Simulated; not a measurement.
# In2Se2 sheet: levels of theory, part 2 of 2

Aim: for In2Se2 sheet, compare levels of theory; the runs are relaxing the atoms and single point.

unnamed code; DFT PBE+D3(BJ), scalar-relativistic, plane waves, PAW, and further levels as typed in the inputs. The steps go on from the part before.

## 5. Single point: HSE06

It takes the final geometry of step 2.

input.yaml

```yaml
crystal:
  lattice:
    - [4.0, 0.0, 0.0]
    - [-2.0, 3.4641016151, 0.0]
    - [0.0, 0.0, 34.5600000019]
  atoms:
    - { symbol: Se, position: [0.3333333333, 0.6666666667, 0.2599613187] }
    - { symbol: In, position: [0.0, 0.0, 0.2978622016] }
    - { symbol: In, position: [0.0, 0.0, 0.378642428] }
    - { symbol: Se, position: [0.3333333333, 0.6666666667, 0.4165433109] }
  periodic: [true, true, false]
scf:
  occupations: { method: gaussian, width: 0.01 }
  n_extra_bands: 6
output:
  eigenvalues: true
  eigenstates: { kpoints: [[0.0, 0.0, 0.0]], top_band: c3, e_range: [-3, 4] }
  write_density: true
  write_potential: true
  elf: true
  volumetric_format: npy
kpoints:
  mp_grid: { grid: [10, 10, 1] }
hamiltonian:
  xc: hse06
```

On the command line:

```
> dft run input.yaml --threads 4 --pin off --max-ram 12288MiB --backend cpu --events-out ev --progress --plain --runs-dir out
```

The program printed:

```text
Warning: RAYON_NUM_THREADS=4 ignored (pool sized by the plan → 4); use --threads N
scf.n_extra_bands = 6 over 29 filled bands (N_el = 58.0): the run solves 35 bands
Engine: dft, aarch64-unknown-linux-gnu
Pseudopotentials: kind: paw
Pseudopotential: Se, paw, valence charge 16, recommended cutoff 420 eV (normal), Se.paw
Pseudopotential: In, paw, valence charge 13, recommended cutoff 420 eV (normal), In.paw
Functional definition: HSE06
  parameter a = 0.25
  parameter omega = 0.11/bohr
  exchange = pbe_x - a*pbe_x_sr(omega) + a*exact_x_sr(omega)
  correlation = pbe_c
Crystal: 4 atoms, lattice volume = 478.877 Å³
Basis set: ecut = 420 eV, 9463 PW (Γ)
Bands: 35, of which v1, the nominal top of the filled ones, is band 29 counted from 1 (28 counted from 0)
Symmetry: 12 space group operations
Space group: P-6m2 (ITA 187), of the structure as read, at distance tolerance 7.8e-5 Å
k-points: 14 of 100 (time reversal used)
Non-local potential: Se, projectors of the file, l = 0: 2, l = 1: 2, l = 2: 3, l = 3: 1
Non-local potential: In, projectors of the file, l = 0: 2, l = 1: 2, l = 2: 2, l = 3: 2
PAW form: soft (Blöchl's): semilocal exchange-correlation on the pseudo side does not see the compensation charge
PAW frozen core: Se, regenerated for the run's functional, and the local potential with it (the file was generated under x = pbe(κ = 0.804, μ = 0.2195149727645171), c = pbe(β = 0.06672455060314922))
PAW frozen core: In, regenerated for the run's functional, and the local potential with it (the file was generated under x = pbe(κ = 0.804, μ = 0.2195149727645171), c = pbe(β = 0.06672455060314922))
PAW one-centre angular grid: Se, 590 points (default); XC on 64 Gauss nodes
PAW one-centre angular grid: In, 590 points (default); XC on 64 Gauss nodes
Initial density: superposition of atomic densities (neutral atoms: chi_scale 0, normalization atom), corrected by the library's trained network
Initial wavefunctions: pseudopotential atomic-orbital guess
Functional: x = pbe(κ = 0.804, μ = 0.2195149727645171), c = pbe(β = 0.06672455060314922), warm-up for x = pbe(κ = 0.804, μ = 0.2195149727645171) + 0.25 (exact − pbe) at short range (hse, ω = 0.20786987370883472 Å⁻¹), c = pbe(β = 0.06672455060314922); HSE06 as pw.x's `hse` composes it (authors' and Libxc's form: `xc: wpbeh`)
SCF iter   1: F=—  HF=-22135.915544 eV  |F-HF|=—  |Δ(HF+E_count)|=         —  Δρ=1.15e-3  dr2=1.61e-2  ethr=1.77e-3  ⟨swp⟩=13.1  Hψ=2177  notcnv=3
preconditioner: auto → none  [insulator: Δε(μ)=1.744 eV  Ē_g=13.889 eV  σ=0.010 eV  W_gap=1.00  n_scr=62 (ndim 8)  ℏωp=10.5 eV  f_vac=0.741  D(μ)=0.00/eV (n_scr^D=0)]
SCF iter   2: F=—  HF=-22135.919409 eV  |F-HF|=—  |Δ(HF+E_count)|=   3.86e-3  Δρ=9.29e-4  dr2=2.98e-2  ethr=2.77e-5  ⟨swp⟩=7.1  Hψ=1592  notcnv=0  defer=17
iter 3 solved again at ethr=2.25e-6 eV; its pass at ethr=2.77e-5 eV (dr2=1.31e-3 eV) is discarded
SCF iter   3: F=—  HF=-22135.914502 eV  |F-HF|=—  |Δ(HF+E_count)|=   4.91e-3  Δρ=2.77e-4  dr2=1.36e-3  ethr=2.25e-6  ⟨swp⟩=4.5  Hψ=2434  notcnv=0  defer=13
SCF iter   4: F=-22135.914469 eV  HF=-22135.914418 eV  |F-HF|=5.02e-5  |Δ(HF+E_count)|=   8.35e-5  Δρ=1.10e-4  dr2=5.56e-5  ethr=2.25e-6  ⟨swp⟩=4.8  Hψ=1168  notcnv=0  defer=16
SCF 1 stopped early in 4 iterations: F = -22135.914469 eV  dr2 = 5.56e-5
Initial density: handed on by an earlier stage of this run
Initial wavefunctions: those handed on with the density
Functional: x = pbe(κ = 0.804, μ = 0.2195149727645171) + 0.25 (exact − pbe) at short range (hse, ω = 0.20786987370883472 Å⁻¹), c = pbe(β = 0.06672455060314922); HSE06 as pw.x's `hse` composes it (authors' and Libxc's form: `xc: wpbeh`)
Exchange kernel: α = 0.2500, screened, ω = 0.2079 Å⁻¹, Wigner–Seitz truncation, v(0) = 1046.9322 eV·Å³, q-mesh 10×10×1, nearest image of the exchange supercell L = 34.56 Å, pair-density grid 24×24×240, without the augmentation charges, whose exchange is taken in its separable form by FFT convolution over the k-point mesh (the finest that the files' search goes to), smooth part of the exact exchange by density-matrix convolution
Frozen-core exchange: fock
SCF iter   1: F=—  HF=-22146.944591 eV  |F-HF|=—  |Δ(HF+E_count)|=         —  Δρ=2.64e-3  dr2=4.00e-2  ethr=9.59e-7  ⟨swp⟩=17.8  Hψ=2867  notcnv=3
preconditioner: auto → none  [insulator: Δε(μ)=2.477 eV  Ē_g=15.787 eV  σ=0.010 eV  W_gap=1.00  n_scr=62 (ndim 8)  ℏωp=10.5 eV  f_vac=0.740  D(μ)=0.00/eV (n_scr^D=0)]
SCF iter   2: F=—  HF=-22146.935496 eV  |F-HF|=—  |Δ(HF+E_count)|=   9.09e-3  Δρ=1.48e-3  dr2=3.96e-2  ethr=9.59e-7  ⟨swp⟩=7.0  Hψ=2112  notcnv=0  defer=18
SCF iter   3: F=—  HF=-22146.929917 eV  |F-HF|=—  |Δ(HF+E_count)|=   5.58e-3  Δρ=7.29e-4  dr2=9.64e-3  ethr=9.59e-7  ⟨swp⟩=8.7  Hψ=2138  notcnv=0  defer=14
SCF iter   4: F=—  HF=-22146.943758 eV  |F-HF|=—  |Δ(HF+E_count)|=   1.38e-2  Δρ=7.13e-4  dr2=3.72e-3  ethr=9.59e-7  ⟨swp⟩=5.7  Hψ=1866  notcnv=0  defer=6
SCF iter   5: F=—  HF=-22146.943069 eV  |F-HF|=—  |Δ(HF+E_count)|=   6.89e-4  Δρ=3.31e-4  dr2=6.89e-4  ethr=9.59e-7  ⟨swp⟩=4.9  Hψ=1176  notcnv=0  defer=9
SCF iter   6: F=—  HF=-22146.942965 eV  |F-HF|=—  |Δ(HF+E_count)|=   1.04e-4  Δρ=6.37e-5  dr2=6.98e-5  ethr=8.67e-7  ⟨swp⟩=3.9  Hψ=1033  notcnv=0  defer=12
SCF iter   7: F=—  HF=-22146.943389 eV  |F-HF|=—  |Δ(HF+E_count)|=   4.24e-4  Δρ=8.05e-5  dr2=1.50e-4  ethr=2.92e-8  ⟨swp⟩=5.1  Hψ=1918  notcnv=0  defer=1
SCF iter   8: F=-22146.943356 eV  HF=-22146.943358 eV  |F-HF|=1.32e-6  |Δ(HF+E_count)|=   3.10e-5  Δρ=1.04e-5  dr2=3.18e-6  ethr=2.92e-8  ⟨swp⟩=5.1  Hψ=1299  notcnv=0  defer=1
SCF 2 stopped early in 8 iterations: F = -22146.943356 eV  dr2 = 3.18e-6
hybrid outer 1: dexx = +1.676e-2 eV, tail = 1.10e-4 eV
Exchange kernel: α = 0.2500, screened, ω = 0.2079 Å⁻¹, Wigner–Seitz truncation, v(0) = 1046.9322 eV·Å³, q-mesh 10×10×1, nearest image of the exchange supercell L = 34.56 Å, pair-density grid 24×24×240, without the augmentation charges, whose exchange is taken in its separable form by FFT convolution over the k-point mesh (the finest that the files' search goes to), smooth part of the exact exchange by density-matrix convolution
Frozen-core exchange: fock
SCF iter   1: F=—  HF=-22146.943464 eV  |F-HF|=—  |Δ(HF+E_count)|=         —  Δρ=2.63e-5  dr2=5.11e-6  ethr=9.52e-7  ⟨swp⟩=6.4  Hψ=1105  notcnv=0
preconditioner: auto → none  [insulator: Δε(μ)=2.533 eV  Ē_g=15.782 eV  σ=0.010 eV  W_gap=1.00  n_scr=62 (ndim 8)  ℏωp=10.5 eV  f_vac=0.741  D(μ)=0.00/eV (n_scr^D=0)]
SCF iter   2: F=—  HF=-22146.943466 eV  |F-HF|=—  |Δ(HF+E_count)|=   1.58e-6  Δρ=1.41e-5  dr2=6.29e-7  ethr=7.43e-9  ⟨swp⟩=4.0  Hψ=1565  notcnv=0
SCF iter   3: F=—  HF=-22146.943466 eV  |F-HF|=—  |Δ(HF+E_count)|=   6.00e-7  Δρ=7.08e-6  dr2=1.68e-7  ethr=9.42e-10  ⟨swp⟩=4.4  Hψ=1222  notcnv=0  defer=5
iter 4 solved again at ethr=2.32e-11 eV; its pass at ethr=2.69e-10 eV (dr2=1.35e-8 eV) is discarded
SCF iter   4: F=-22146.943466 eV  HF=-22146.943466 eV  |F-HF|=2.80e-9  |Δ(HF+E_count)|=   1.86e-8  Δρ=2.26e-6  dr2=1.63e-8  ethr=2.32e-11  ⟨swp⟩=5.2  Hψ=2369  notcnv=0  defer=12
SCF 3 converged in 4 iterations: F = -22146.943466 eV  dr2 = 1.63e-8
hybrid outer 2: dexx = +9.051e-7 eV, tail = 7.23e-8 eV, Δε = 1.79e-3 eV (about 9.03e-5 eV left of the loop's levels)
NSCF: frozen V_eff on 1 k-points
WARN: The output density's exchange-correlation potential varies sharply where the density is thin. Do not read a vacuum level from v_tot or v_xc, or from such a field of the output density. On a cell that repeats whose density bears no net charge and no dipole along the vacuum's axis use v_es (v_loc + v_h of the components); under efield.dipole_correction with no amplitude use v_es + v_field, which holds any external_charges[].barrier, or the levels of the report's work_function block, which leave it out; under a non-zero efield.amplitude the vacuum is tilted and has no level; on a cell that repeats and bears such a dipole with no correction it is tilted too, and efield.dipole_correction with no amplitude gives each side of its ramp a level where efield: is served; in a cell that repeats whose density bears a net charge (total_charge, or a fill off its count) it is curved and has none; of a slab under crystal.periodic whose density bears no net charge use v_es, which has a level on each side, short of where the two are joined; of another it falls or rises all the way out and has none; of a slab beside external_charges read slab_vacuum_level instead, which it has where they leave it neutral. The grid or the basis barely resolves most such structure, and the values can differ between equally converged runs; as a rule a tighter scf.convergence.dr2_threshold does not remove it. Where the density itself ripples (under the LDA too) a higher basis.ecutwfc lessens it. The files hold the spikes' plane waves up to the density's cutoff. Files: v_tot_of_output_density and the like, and their columns of v_z.tsv (output.write_potential); v_xc_of_output_density and the like, and their columns of v_comp_z.tsv (output.write_potential_components). Measured: with its Gaussian average of σ = 0.25 Å subtracted twice, the exchange-correlation potential is over 0.1 eV at 1157 of the grid points where the equally averaged density (valence and model cores) is under 1e-3 e/Å³, and 0.839 eV at the most among them, at an averaged density of 2.9e-4 e/Å³. The input density's (outcome.potential() and, of a run that writes arrays, v_tot and v_xc) is over 0.1 eV, so measured, at 1145 points of its own thin density, 0.841 eV at the most. See output.write_potential in the manual, Limitations
hybrid SCF converged: 2 outer / 12 inner (+4 warm-up), last move |dexx| = 9.05e-7 eV, tail = 7.23e-8 eV
Stability not checked: this state was not tested for a lower state beside it, because the functional holds exact exchange (a hybrid, or Hartree-Fock), whose exchange loop this test does not read (fock_operator; see scf.lower_state_search)
Free energy (F): -22146.943466 eV
Frozen-core exchange: fock
Harris-Foulkes:  -22146.943466 eV  (|F-HF|=2.80e-9)
Internal energy: -22146.943466 eV  (E = F + TS)
E sigma→0 (E₀):  -22146.943466 eV
Fermi energy:    -5.315219 eV
--- Per-component energies (eV) ---
  E_band       = -1783.450744
  E_kinetic    = 720.785639
  E_local      = -140488.372241  (includes V_loc(G=0)·N_el)
  E_nonlocal   = -457.713163
  E_hartree    = 69576.702557
  E_xc         = -508.248144
  E_vxc        = -314.652855  (∫ρ·V_xc dr)
  E_exx        = -201.098682  (= α·E_x^exact, valence–valence)
  E_paw        = -12071.353223  (= ΣΔE_a)
  E_vpaw       = 5.289931  (= ΣTr[D̂ρ^β])
  E_aug_tail   = -0.001156  (compensation charges beyond the density's cutoff)
  E_ewald      = 61283.474448
  E_core_change = -1.119502  (= ΣΔE_core)
  E_smearing   = -0.000000  (= −TS)
  E_closure    = -0.000000  (closes the sum)
  Σ components = -22146.943466   (vs F -22146.943466, Δ=-3.64e-12)
--- Band table (eV; the first three rows and the last of 14) ---
  k-point 0: bands = ["-56.8991", "-56.8991", "-56.8991", "-56.8991", "-56.8750", "-56.8750", "-56.8750", "-56.8750", "-56.8647", "-56.8647", "-22.2874", "-22.1106", "-22.1106", "-22.0274", "-22.0274", "-22.0108", "-22.0108", "-21.8214", "-21.8214", "-21.7677", "-20.2870", "-20.1599", "-12.4247", "-9.8614", "-7.0074", "-7.0074", "-6.9294", "-6.9294", "-6.6458", "-4.0486", "-2.7789", "-0.4734", "-0.4734", "-0.2734", "-0.2602"]
  k-point 1: bands = ["-56.8991", "-56.8991", "-56.8991", "-56.8991", "-56.8750", "-56.8750", "-56.8750", "-56.8750", "-56.8647", "-56.8647", "-22.2860", "-22.1395", "-22.1086", "-22.0559", "-22.0202", "-22.0133", "-22.0063", "-21.8414", "-21.8224", "-21.7440", "-20.1822", "-20.0584", "-12.3579", "-9.8762", "-7.5998", "-7.4942", "-7.1416", "-7.0494", "-6.5978", "-3.5595", "-2.2368", "-1.0953", "-0.3763", "-0.1962", "-0.1134"]
  k-point 2: bands = ["-56.8991", "-56.8991", "-56.8991", "-56.8991", "-56.8750", "-56.8750", "-56.8750", "-56.8750", "-56.8647", "-56.8646", "-22.2889", "-22.1995", "-22.1246", "-22.1052", "-22.0200", "-22.0012", "-21.9924", "-21.8643", "-21.8250", "-21.7095", "-19.9020", "-19.7876", "-12.2114", "-10.0905", "-8.6359", "-8.2924", "-7.4626", "-7.3388", "-6.5982", "-2.9505", "-2.4334", "-0.9302", "-0.5494", "-0.2389", "0.1813"]
  k-point 13: bands = ["-56.8990", "-56.8990", "-56.8990", "-56.8990", "-56.8750", "-56.8750", "-56.8750", "-56.8750", "-56.8646", "-56.8646", "-22.3786", "-22.2729", "-22.2317", "-22.1274", "-22.0116", "-21.9729", "-21.9666", "-21.8665", "-21.8515", "-21.6487", "-18.9098", "-18.8452", "-12.3491", "-11.4837", "-9.7933", "-9.4639", "-8.5983", "-8.0277", "-7.5989", "-3.3408", "-2.5526", "-1.7683", "-0.6276", "0.8839", "1.6052"]
  the weakly bound empty levels are not read free of the cell's end (exact_exchange)
```

It took 10 min on 4 threads of Arm Neoverse N1, shared host; peak memory 11 GiB.

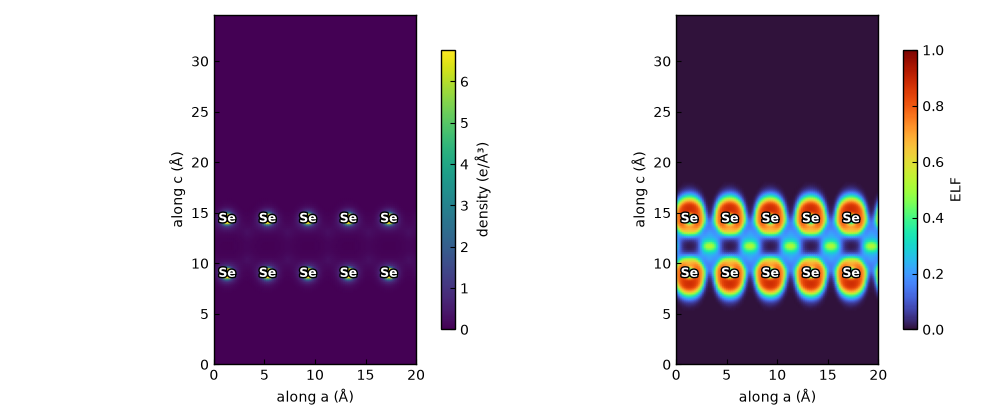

Density (left) and ELF (right) in a lattice plane of the grid's cell (edges 4.00 and 34.56 Å, at 0.667 of the third edge), which holds Se. Only atoms in the plane are labelled; the density scale stops at 6.76 e/Å³. Both are smooth fields of the valence electrons: close to the nuclei they are not physical.

The highest ELF values outside the cores: 0.88 beside Se, off the lines to its neighbours, 1.0 Å from Se; 0.81 on the Se–In line, 0.9 Å from Se; 0.62 between the atoms, 1.5 Å from In.

## 6. Summary of results

What follows sums up all 2 parts.

```
step       level  energy (eV)  gap on the mesh (eV)    time
   2  PBE+D3(BJ)   -22136.810                  1.74    33 s
   3         LDA   -21682.566                  1.58    11 s
   4         PBE   -22135.913                  1.74    11 s
   5       HSE06   -22146.943                  2.53  10 min
```

Totals of different systems or levels have different zeros; only balanced differences at one level mean anything.

In words: The gap on the mesh runs from 1.58 eV with LDA to 2.53 eV with HSE06.
